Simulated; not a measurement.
**Nudged elastic band, with input and output: C$_{18}$H$_{3}$B (part 1 of 2)**

The run: nudged elastic band of C$_{18}$H$_{3}$B (slab, 22 atoms in the cell). Method and program: DFT PBEsol, scalar-relativistic, plane waves, PAW, PAW set soft_1, no spin polarisation.

The run did not end well. One setting was made poor on purpose. It belongs to a series of runs on one base structure; here: band between the two ends.

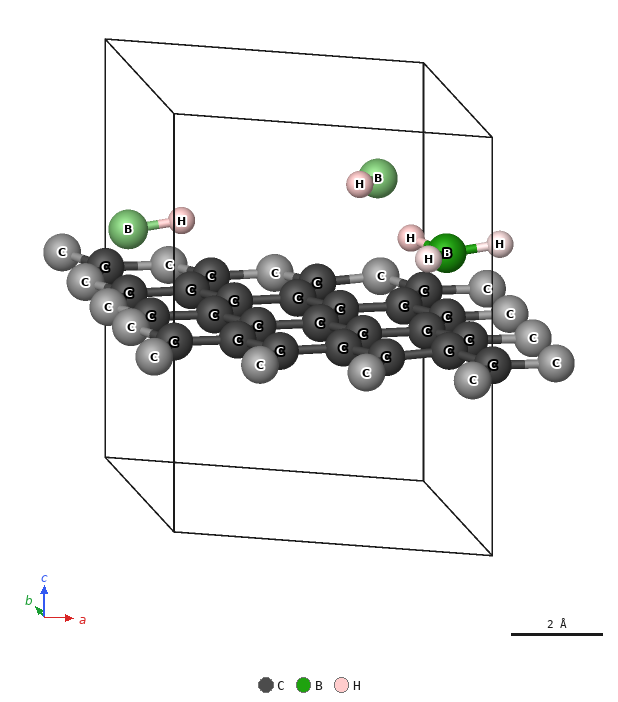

The starting structure (ball-and-stick view of the cell of the calculation, with the vacuum cut short, seen slightly off an axis; neighbours outside the cell are drawn fainter). Near neighbours in the crystal (not all of them lie inside the picture): C has 3 C at 1.41 to 1.44 Å; B has 3 H at 1.21 Å; H has 1 B at 1.21 Å.

Input file:
```yaml
crystal:
  lattice:
    - [7.398, 0.0, 0.0]
    - [-3.699, 6.406856, 0.0]
    - [0.0, 0.0, 13.0]
  atoms:
    - { symbol: C, position: [0.00018466, -0.00336205, 0.06954024] }
    - { symbol: C, position: [0.22304545, 0.10853255, 0.06749156] }
    - { symbol: C, position: [-0.00011394, 0.33275436, 0.06961721] }
    - { symbol: C, position: [0.22326921, 0.44378561, 0.06764161] }
    - { symbol: C, position: [0.00126561, 0.66553964, 0.06631244] }
    - { symbol: C, position: [0.22198263, 0.77584603, 0.06676451] }
    - { symbol: C, position: [0.33251104, -0.00200879, 0.06666876] }
    - { symbol: C, position: [0.55627788, 0.1101536, 0.06724379] }
    - { symbol: C, position: [0.33425754, 0.33203061, 0.06732429] }
    - { symbol: C, position: [0.55534556, 0.44252692, 0.06669106] }
    - { symbol: C, position: [0.33278906, 0.66403591, 0.066829] }
    - { symbol: C, position: [0.55607836, 0.77521413, 0.06733827] }
    - { symbol: C, position: [0.66643614, -0.0018699, 0.06960049] }
    - { symbol: C, position: [0.88864748, 0.10916823, 0.07538363] }
    - { symbol: C, position: [0.6663301, 0.3306129, 0.06695404] }
    - { symbol: C, position: [0.88983951, 0.44225168, 0.06710139] }
    - { symbol: C, position: [0.66605289, 0.66497657, 0.06701436] }
    - { symbol: C, position: [0.89006018, 0.77689261, 0.06710858] }
    - { symbol: B, position: [0.87911326, 0.1049108, 0.24601392] }
    - { symbol: H, position: [0.78207215, -0.08230454, 0.2560212] }
    - { symbol: H, position: [1.06599739, 0.19493308, 0.257492] }
    - { symbol: H, position: [0.78875064, 0.20176905, 0.25596343] }
basis:
  ecutwfc: 420.0
kpoints:
  mp_grid: { grid: [2, 2, 1] }
hamiltonian:
  xc: pbesol
  pseudopotentials: { kind: paw, paw: { folder: soft_1 } }
scf:
  occupations: { method: gaussian, width: 0.02 }
  lower_state_search: "off"
  max_iter: 98
neb:
  images: 2
  f_tol: 0.05
  max_iterations: 50
  order_check: false
  final_atoms:
    - { symbol: C, position: [-0.00034518, -0.00718642, 0.07187808] }
    - { symbol: C, position: [0.22007082, 0.10535387, 0.07092986] }
    - { symbol: C, position: [-0.00157127, 0.33015607, 0.07819517] }
    - { symbol: C, position: [0.22283629, 0.44150201, 0.07464533] }
    - { symbol: C, position: [-0.00267998, 0.6604787, 0.06435582] }
    - { symbol: C, position: [0.21976588, 0.77082373, 0.07015886] }
    - { symbol: C, position: [0.33157353, -0.006799, 0.0714333] }
    - { symbol: C, position: [0.55342924, 0.1055214, 0.07060932] }
    - { symbol: C, position: [0.33190216, 0.32713353, 0.07325467] }
    - { symbol: C, position: [0.55479327, 0.43994193, 0.0689067] }
    - { symbol: C, position: [0.32707796, 0.65832172, 0.07667287] }
    - { symbol: C, position: [0.55277122, 0.77079378, 0.10410076] }
    - { symbol: C, position: [0.66503472, -0.00195929, 0.08011617] }
    - { symbol: C, position: [0.88547773, 0.10351057, 0.07840677] }
    - { symbol: C, position: [0.66441566, 0.32802302, 0.06460586] }
    - { symbol: C, position: [0.88531351, 0.44070434, 0.06620957] }
    - { symbol: C, position: [0.66707615, 0.65915631, 0.07449422] }
    - { symbol: C, position: [0.88596779, 0.77124344, 0.0680377] }
    - { symbol: B, position: [0.93550324, 0.22222079, 0.20028781] }
    - { symbol: H, position: [0.54923967, -0.23430786, 0.19083699] }
    - { symbol: H, position: [1.06470525, 0.20093068, 0.24554989] }
    - { symbol: H, position: [0.80155077, 0.24290689, 0.24069892] }
```

Launched with:
```bash
dft run input.yaml --threads 1 --pin off --max-ram 3072MiB --backend cpu --events-out ev --progress --plain --runs-dir out
```

Output:
```
Warning: neb: disabling space-group detection — the band's intermediate images generally break the endpoint symmetry, so no spatial operation reduces the k-mesh or symmetrises the density, except that a semilocal band can use its path's symmetry ahead of convergence; time reversal is kept, so that k and −k are solved as one point where they differ and the mesh holds both, and exact exchange and, on two spinor components, a DFT+U term hold to it where the run has them: on two components no moment then forms, and a state that bears one, which a typed moment (crystal.atoms[].spin; refused beside efield: under a hybrid functional) reaches, can lie lower, under hf by electronvolts; crystal.symmetry.detect: false (a key that needs symmetry detection or time reversal refuses this as the deck is read) with time_reversal: false beside it drops time reversal too
Warning: [file] the record states the generating functional pbe (its physics header spells it `PBE`), which answers neither for hamiltonian.xc's functional nor for the pbesol family's — results may be inconsistent (PPs are generated against a specific XC)
Warning: [file] the record states the generating functional pbe (its physics header spells it `PBE`), which answers neither for hamiltonian.xc's functional nor for the pbesol family's — results may be inconsistent (PPs are generated against a specific XC)
Warning: [file] the record states the generating functional pbe (its physics header spells it `PBE`), which answers neither for hamiltonian.xc's functional nor for the pbesol family's — results may be inconsistent (PPs are generated against a specific XC)
Engine: dft, aarch64-unknown-linux-gnu
Pseudopotentials: kind: paw
Pseudopotential: C, paw, valence charge 4, recommended cutoff 420 eV (normal), [file]
Pseudopotential: B, paw, valence charge 3, recommended cutoff 420 eV (normal), [file]
Pseudopotential: H, paw, valence charge 1, recommended cutoff 420 eV (normal), [file]
Functional definition: PBEsol
  exchange = pbesol_x
  correlation = pbesol_c
NEB image 0
Crystal: 22 atoms, lattice volume = 616.173 Å³
Basis set: ecut = 420 eV, 12055 PW (Γ), exchange–correlation on 100×100×180 points (8 copies of the dense FFT grid, shifted against one another)
Bands: 61, of which v1, the nominal top of the filled ones, is band 39 counted from 1 (38 counted from 0)
Symmetry: 1 space group operations
k-points: 4
Non-local potential: C, projectors of the file, l = 0: 2, l = 1: 2, l = 2: 1
Non-local potential: B, projectors of the file, l = 0: 2, l = 1: 2, l = 2: 1
Non-local potential: H, projectors of the file, l = 0: 2, l = 1: 1
PAW form: soft (Blöchl's): semilocal exchange-correlation on the pseudo side does not see the compensation charge
PAW frozen core: C, regenerated for the run's functional, and the local potential with it (the file was generated under x = pbe(κ = 0.804, μ = 0.2195149727645171), c = pbe(β = 0.06672455060314922))
PAW frozen core: B, regenerated for the run's functional, and the local potential with it (the file was generated under x = pbe(κ = 0.804, μ = 0.2195149727645171), c = pbe(β = 0.06672455060314922))
PAW one-centre angular grid: C, 110 points (default); XC on 64 Gauss nodes
PAW one-centre angular grid: B, 110 points (default); XC on 64 Gauss nodes
PAW one-centre angular grid: H, 110 points (default); XC on 64 Gauss nodes
Initial density: superposition of atomic densities (neutral atoms: chi_scale 0, normalization atom)
Initial wavefunctions: pseudopotential atomic-orbital guess
Functional: x = pbesol(κ = 0.804, μ = 0.12345679012345678), c = pbesol(β = 0.046)
SCF iter   1: F=—  HF=-4649.700873 eV  |F-HF|=—  |Δ(HF+E_count)|=         —  Δρ=6.97e-2  dr2=2.63e1  ethr=3.10e-3  ⟨swp⟩=11.0  Hψ=1598  notcnv=0  defer=31
preconditioner: auto → Resta (q_TF=auto, 1.933 Å⁻¹)  ε∞=1.7  [insulator: Δε(μ)=0.134 eV  Ē_g=15.834 eV  σ=0.020 eV  W_gap=1.00  n_scr=66 (ndim 8)  ℏωp=13.2 eV  f_vac=0.610  D(μ)=0.00/eV (n_scr^D=0)  ε∞_Penn≈1.7  vacuum switching on, ρ_ref=1.8e-2 e/Å³]
SCF iter   2: F=—  HF=-4640.101110 eV  |F-HF|=—  |Δ(HF+E_count)|=    9.60e0  Δρ=2.95e-2  dr2=4.29e0  ethr=3.10e-3  ⟨swp⟩=3.0  Hψ=494  notcnv=0  defer=60
preconditioner: auto → LDOS  [insulator: Δε(μ)=0.024 eV  Ē_g=15.149 eV  σ=0.020 eV  W_gap=0.60  n_scr=66 (ndim 8)  ℏωp=13.2 eV  f_vac=0.629  D(μ)=19.87/eV (n_scr^D=134)  ε∞_Penn≈1.8  β→1.0]
SCF iter   3: F=—  HF=-4638.454745 eV  |F-HF|=—  |Δ(HF+E_count)|=    1.65e0  Δρ=4.15e-3  dr2=1.23e-1  ethr=3.10e-3  ⟨swp⟩=2.8  Hψ=458  notcnv=0  defer=63
SCF iter   4: F=—  HF=-4638.448147 eV  |F-HF|=—  |Δ(HF+E_count)|=   6.60e-3  Δρ=2.54e-3  dr2=5.21e-2  ethr=1.57e-4  ⟨swp⟩=2.8  Hψ=328  notcnv=0  defer=67
SCF iter   5: F=—  HF=-4638.448765 eV  |F-HF|=—  |Δ(HF+E_count)|=   6.19e-4  Δρ=1.50e-3  dr2=1.93e-2  ethr=6.69e-5  ⟨swp⟩=2.0  Hψ=214  notcnv=0  defer=67
SCF iter   6: F=—  HF=-4638.449711 eV  |F-HF|=—  |Δ(HF+E_count)|=   9.46e-4  Δρ=6.97e-4  dr2=4.54e-3  ethr=2.48e-5  ⟨swp⟩=2.8  Hψ=200  notcnv=0  defer=67
SCF iter   7: F=—  HF=-4638.449550 eV  |F-HF|=—  |Δ(HF+E_count)|=   1.62e-4  Δρ=2.89e-4  dr2=8.81e-4  ethr=5.82e-6  ⟨swp⟩=3.0  Hψ=298  notcnv=0  defer=67
SCF iter   8: F=—  HF=-4638.449544 eV  |F-HF|=—  |Δ(HF+E_count)|=   5.20e-6  Δρ=1.63e-4  dr2=2.84e-4  ethr=1.13e-6  ⟨swp⟩=2.8  Hψ=330  notcnv=0  defer=67
SCF iter   9: F=—  HF=-4638.449528 eV  |F-HF|=—  |Δ(HF+E_count)|=   1.67e-5  Δρ=9.92e-5  dr2=1.12e-4  ethr=3.65e-7  ⟨swp⟩=3.2  Hψ=327  notcnv=0  defer=65
SCF iter  10: F=—  HF=-4638.449522 eV  |F-HF|=—  |Δ(HF+E_count)|=   5.94e-6  Δρ=4.98e-5  dr2=2.45e-5  ethr=1.44e-7  ⟨swp⟩=2.0  Hψ=302  notcnv=0  defer=63
SCF iter  11: F=—  HF=-4638.449504 eV  |F-HF|=—  |Δ(HF+E_count)|=   1.77e-5  Δρ=1.87e-5  dr2=3.36e-6  ethr=3.14e-8  ⟨swp⟩=2.2  Hψ=358  notcnv=0  defer=63
SCF iter  12: F=—  HF=-4638.449506 eV  |F-HF|=—  |Δ(HF+E_count)|=   1.81e-6  Δρ=9.79e-6  dr2=9.92e-7  ethr=4.30e-9  ⟨swp⟩=2.2  Hψ=313  notcnv=0  defer=63
SCF iter  13: F=—  HF=-4638.449506 eV  |F-HF|=—  |Δ(HF+E_count)|=   5.53e-7  Δρ=5.79e-6  dr2=3.43e-7  ethr=1.27e-9  ⟨swp⟩=2.5  Hψ=311  notcnv=0  defer=63
SCF iter  14: F=—  HF=-4638.449507 eV  |F-HF|=—  |Δ(HF+E_count)|=   3.10e-7  Δρ=3.28e-6  dr2=1.05e-7  ethr=4.40e-10  ⟨swp⟩=2.0  Hψ=283  notcnv=0  defer=63
SCF iter  15: F=-4638.449507 eV  HF=-4638.449507 eV  |F-HF|=2.59e-8  |Δ(HF+E_count)|=   1.61e-7  Δρ=1.25e-6  dr2=1.77e-8  ethr=1.28e-10  ⟨swp⟩=4.0  Hψ=707  notcnv=0
SCF 1 converged in 15 iterations: F = -4638.449507 eV  dr2 = 1.77e-8
  greatest PAW one-centre occupation: 0.673 electrons in one spin orbital (limit 2), on the C atom at site 12 (counted from 0), in its partial waves of l = 0
NSCF: frozen V_eff on 4 k-points
NEB image 3
SCF iter   1: F=—  HF=-4647.993360 eV  |F-HF|=—  |Δ(HF+E_count)|=         —  Δρ=6.83e-2  dr2=2.65e1  ethr=3.10e-3  ⟨swp⟩=8.5  Hψ=1439  notcnv=0  defer=34
preconditioner: auto → LDOS  [metal: Δε(μ)=0.014 eV  Ē_g=15.953 eV  σ=0.020 eV  W_gap=0.38  n_scr=66 (ndim 8)  ℏωp=13.2 eV  f_vac=0.621  D(μ)=24.95/eV (n_scr^D=208)  β→1.0]
SCF iter   2: F=—  HF=-4637.131105 eV  |F-HF|=—  |Δ(HF+E_count)|=    1.09e1  Δρ=2.89e-2  dr2=3.97e0  ethr=3.10e-3  ⟨swp⟩=3.5  Hψ=577  notcnv=0  defer=70
SCF iter   3: F=—  HF=-4636.791655 eV  |F-HF|=—  |Δ(HF+E_count)|=   3.39e-1  Δρ=1.22e-2  dr2=9.15e-1  ethr=3.10e-3  ⟨swp⟩=2.0  Hψ=443  notcnv=0  defer=70
SCF iter   4: F=—  HF=-4636.768122 eV  |F-HF|=—  |Δ(HF+E_count)|=   2.35e-2  Δρ=8.97e-3  dr2=5.05e-1  ethr=1.17e-3  ⟨swp⟩=2.5  Hψ=320  notcnv=0  defer=70
SCF iter   5: F=—  HF=-4636.707984 eV  |F-HF|=—  |Δ(HF+E_count)|=   6.01e-2  Δρ=5.20e-3  dr2=1.70e-1  ethr=6.47e-4  ⟨swp⟩=3.2  Hψ=321  notcnv=0  defer=70
SCF iter   6: F=—  HF=-4636.704134 eV  |F-HF|=—  |Δ(HF+E_count)|=   3.85e-3  Δρ=3.53e-3  dr2=7.05e-2  ethr=2.18e-4  ⟨swp⟩=2.8  Hψ=393  notcnv=0  defer=70
SCF iter   7: F=—  HF=-4636.709854 eV  |F-HF|=—  |Δ(HF+E_count)|=   5.72e-3  Δρ=2.43e-3  dr2=4.15e-2  ethr=9.04e-5  ⟨swp⟩=2.2  Hψ=311  notcnv=0  defer=70
[...]
  greatest PAW one-centre occupation: 0.675 electrons in one spin orbital (limit 2), on the C atom at site 15 (counted from 0), in its partial waves of l = 0
NSCF: frozen V_eff on 4 k-points
NEB end point (image 0): max|allowed force component| = 1.017e-2 eV/Å (the criterion of neb.relax_end_points is 1.000e-2)
NEB end point (image 3): max|allowed force component| = 1.930e-2 eV/Å (the criterion of neb.relax_end_points is 1.000e-2)
NEB image 1
preconditioner: auto → Resta (q_TF=auto, 1.933 Å⁻¹)  ε∞=1.7  [insulator: Δε(μ)=0.146 eV  Ē_g=15.716 eV  σ=0.020 eV  W_gap=1.00  n_scr=66 (ndim 8)  ℏωp=13.2 eV  f_vac=0.612  D(μ)=0.00/eV (n_scr^D=0)  ε∞_Penn≈1.7  vacuum switching on, ρ_ref=1.8e-2 e/Å³]
preconditioner: auto → LDOS  [insulator: Δε(μ)=0.076 eV  Ē_g=15.098 eV  σ=0.020 eV  W_gap=0.99  n_scr=66 (ndim 8)  ℏωp=13.2 eV  f_vac=0.631  D(μ)=0.80/eV (n_scr^D=2)  ε∞_Penn≈1.8  β→1.0]
  greatest PAW one-centre occupation: 0.674 electrons in one spin orbital (limit 2), on the C atom at site 12 (counted from 0), in its partial waves of l = 0
NEB image 2
preconditioner: auto → Resta (q_TF=auto, 1.933 Å⁻¹)  ε∞=1.7  [insulator: Δε(μ)=0.151 eV  Ē_g=15.766 eV  σ=0.020 eV  W_gap=1.00  n_scr=66 (ndim 8)  ℏωp=13.2 eV  f_vac=0.616  D(μ)=0.00/eV (n_scr^D=0)  ε∞_Penn≈1.7  vacuum switching on, ρ_ref=1.8e-2 e/Å³]
NEB iter   1: max|band force component| = 2.523e0 eV/Å  barrier→ = 3.0341 eV  barrier← = 1.2905 eV  Δτ_max = 0.2000 Å  (70 SCF iters)
NEB image 1
Initial density: handed on by an earlier stage of this run
Initial wavefunctions: those handed on with the density
preconditioner: auto → Resta (q_TF=auto, 1.933 Å⁻¹)  ε∞=1.9  [insulator: Δε(μ)=0.081 eV  Ē_g=14.293 eV  σ=0.020 eV  W_gap=1.00  n_scr=66 (ndim 8)  ℏωp=13.2 eV  f_vac=0.657  D(μ)=0.48/eV (n_scr^D=0)  ε∞_Penn≈1.9  vacuum switching on, ρ_ref=1.5e-2 e/Å³]
  greatest PAW one-centre occupation: 0.676 electrons in one spin orbital (limit 2), on the C atom at site 12 (counted from 0), in its partial waves of l = 0
NEB image 2
preconditioner: auto → Resta (q_TF=auto, 1.933 Å⁻¹)  ε∞=1.9  [insulator: Δε(μ)=0.216 eV  Ē_g=14.118 eV  σ=0.020 eV  W_gap=1.00  n_scr=66 (ndim 8)  ℏωp=13.2 eV  f_vac=0.658  D(μ)=0.00/eV (n_scr^D=0)  ε∞_Penn≈1.9  vacuum switching on, ρ_ref=1.4e-2 e/Å³]
  greatest PAW one-centre occupation: 0.675 electrons in one spin orbital (limit 2), on the C atom at site 12 (counted from 0), in its partial waves of l = 0
NEB iter   2: max|band force component| = 1.456e0 eV/Å  barrier→ = 2.6059 eV  barrier← = 0.8624 eV  Δτ_max = 0.2000 Å  (18 SCF iters)
[... from here on the SCF iterations and repeated set-up lines of each step are left out, up to the last step ...]
NEB image 1
NEB image 2
NEB iter   3: max|band force component| = 1.398e0 eV/Å  barrier→ = 2.2136 eV  barrier← = 0.4700 eV  Δτ_max = 0.2000 Å  (18 SCF iters)
NEB image 1
NEB image 2
NEB iter   4: max|band force component| = 6.356e0 eV/Å  barrier→ = 2.6303 eV  barrier← = 0.8867 eV  Δτ_max = 0.0969 Å  (27 SCF iters)
NEB image 1
NEB image 2
NEB iter   5: max|band force component| = 6.311e-1 eV/Å  barrier→ = 2.0786 eV  barrier← = 0.3351 eV  Δτ_max = 0.1026 Å  (17 SCF iters)
NEB image 1
NEB image 2
NEB iter   6: max|band force component| = 4.738e-1 eV/Å  barrier→ = 2.0400 eV  barrier← = 0.2964 eV  CI = image 2  Δτ_max = 0.1940 Å  (16 SCF iters)
NEB image 1
NEB image 2
NEB iter   7: max|band force component| = 7.221e-1 eV/Å  barrier→ = 2.0441 eV  barrier← = 0.3005 eV  CI = image 2  Δτ_max = 0.1009 Å  (16 SCF iters)
NEB image 1
NEB image 2
NEB iter   8: max|band force component| = 6.130e-1 eV/Å  barrier→ = 2.0301 eV  barrier← = 0.2865 eV  CI = image 2  Δτ_max = 0.2000 Å  (16 SCF iters)
NEB image 1
NEB image 2
NEB iter   9: max|band force component| = 4.980e-1 eV/Å  barrier→ = 1.9638 eV  barrier← = 0.2202 eV  CI = image 2  Δτ_max = 0.1976 Å  (17 SCF iters)
NEB image 1
NEB image 2
NEB iter  10: max|band force component| = 3.349e-1 eV/Å  barrier→ = 1.9232 eV  barrier← = 0.1796 eV  CI = image 2  Δτ_max = 0.1373 Å  (18 SCF iters)
NEB image 1
NEB image 2
NEB iter  11: max|band force component| = 2.675e-1 eV/Å  barrier→ = 1.9152 eV  barrier← = 0.1716 eV  CI = image 2  Δτ_max = 0.0499 Å  (16 SCF iters)
NEB image 1
NEB image 2
NEB iter  12: max|band force component| = 1.543e-1 eV/Å  barrier→ = 1.9046 eV  barrier← = 0.1611 eV  CI = image 2  Δτ_max = 0.2000 Å  (15 SCF iters)
NEB image 1
NEB image 2
NEB iter  13: max|band force component| = 4.556e-1 eV/Å  barrier→ = 1.8640 eV  barrier← = 0.1205 eV  CI = image 2  Δτ_max = 0.0995 Å  (16 SCF iters)
NEB image 1
NEB image 2
NEB iter  14: max|band force component| = 3.087e-1 eV/Å  barrier→ = 1.8872 eV  barrier← = 0.1436 eV  CI = image 2  Δτ_max = 0.1988 Å  (16 SCF iters)
NEB image 1
NEB image 2
NEB iter  15: max|band force component| = 1.865e0 eV/Å  barrier→ = 1.9272 eV  barrier← = 0.1836 eV  CI = image 1  Δτ_max = 0.2000 Å  (17 SCF iters)
NEB image 1
NEB image 2
NEB iter  16: max|band force component| = 1.409e0 eV/Å  barrier→ = 2.1233 eV  barrier← = 0.3798 eV  CI = image 1  Δτ_max = 0.2000 Å  (18 SCF iters)
NEB image 1
NEB image 2
NEB iter  17: max|band force component| = 8.512e-1 eV/Å  barrier→ = 2.4795 eV  barrier← = 0.7360 eV  CI = image 1  Δτ_max = 0.2000 Å  (20 SCF iters)
NEB image 1
NEB image 2
NEB iter  18: max|band force component| = 1.001e0 eV/Å  barrier→ = 2.4000 eV  barrier← = 0.6564 eV  CI = image 1  Δτ_max = 0.0998 Å  (18 SCF iters)
NEB image 1
NEB image 2
NEB iter  19: max|band force component| = 6.634e-1 eV/Å  barrier→ = 2.3535 eV  barrier← = 0.6099 eV  CI = image 1  Δτ_max = 0.2000 Å  (16 SCF iters)
NEB image 1
NEB image 2
NEB iter  20: max|band force component| = 5.841e-1 eV/Å  barrier→ = 2.3472 eV  barrier← = 0.6036 eV  CI = image 1  Δτ_max = 0.1998 Å  (17 SCF iters)
NEB image 1
NEB image 2
NEB iter  21: max|band force component| = 7.374e-1 eV/Å  barrier→ = 2.3435 eV  barrier← = 0.5999 eV  CI = image 1  Δτ_max = 0.1001 Å  (16 SCF iters)
NEB image 1
NEB image 2
NEB iter  22: max|band force component| = 6.583e-1 eV/Å  barrier→ = 2.3408 eV  barrier← = 0.5973 eV  CI = image 1  Δτ_max = 0.2000 Å  (15 SCF iters)
NEB image 1
NEB image 2
NEB iter  23: max|band force component| = 7.256e-1 eV/Å  barrier→ = 2.3330 eV  barrier← = 0.5894 eV  CI = image 1  Δτ_max = 0.1995 Å  (16 SCF iters)
NEB image 1
NEB image 2
NEB iter  24: max|band force component| = 6.985e-1 eV/Å  barrier→ = 2.3205 eV  barrier← = 0.5770 eV  CI = image 1  Δτ_max = 0.2000 Å  (16 SCF iters)
NEB image 1
NEB image 2
NEB iter  25: max|band force component| = 3.655e0 eV/Å  barrier→ = 2.4575 eV  barrier← = 0.7139 eV  CI = image 2  Δτ_max = 0.2000 Å  (16 SCF iters)
NEB image 1
NEB image 2
NEB iter  26: max|band force component| = 2.766e0 eV/Å  barrier→ = 2.5412 eV  barrier← = 0.7976 eV  CI = image 2  Δτ_max = 0.2000 Å  (17 SCF iters)
NEB image 1
NEB image 2
NEB iter  27: max|band force component| = 3.309e0 eV/Å  barrier→ = 2.6428 eV  barrier← = 0.8992 eV  CI = image 2  Δτ_max = 0.1015 Å  (17 SCF iters)
NEB image 1
NEB image 2
NEB iter  28: max|band force component| = 1.692e0 eV/Å  barrier→ = 2.6160 eV  barrier← = 0.8725 eV  CI = image 2  Δτ_max = 0.2000 Å  (16 SCF iters)
NEB image 1
NEB image 2
NEB iter  29: max|band force component| = 7.117e-1 eV/Å  barrier→ = 2.2469 eV  barrier← = 0.5033 eV  CI = image 2  Δτ_max = 0.1974 Å  (17 SCF iters)
NEB image 1
NEB image 2
NEB iter  30: max|band force component| = 9.131e-1 eV/Å  barrier→ = 1.9049 eV  barrier← = 0.1614 eV  CI = image 2  Δτ_max = 0.1987 Å  (18 SCF iters)
NEB image 1
NEB image 2
NEB iter  31: max|band force component| = 6.388e-1 eV/Å  barrier→ = 1.6091 eV  barrier← = -0.1345 eV  CI = image 2  Δτ_max = 0.1988 Å  (18 SCF iters)
NEB image 1
NEB image 2
```

Timing: the PBEsol path search behind this (22 atoms in its input) lasted 18 min of wall time on one thread of Arm Neoverse V1, with a peak memory of 0.83 GiB. The host was shared with other jobs. The program was a development build.
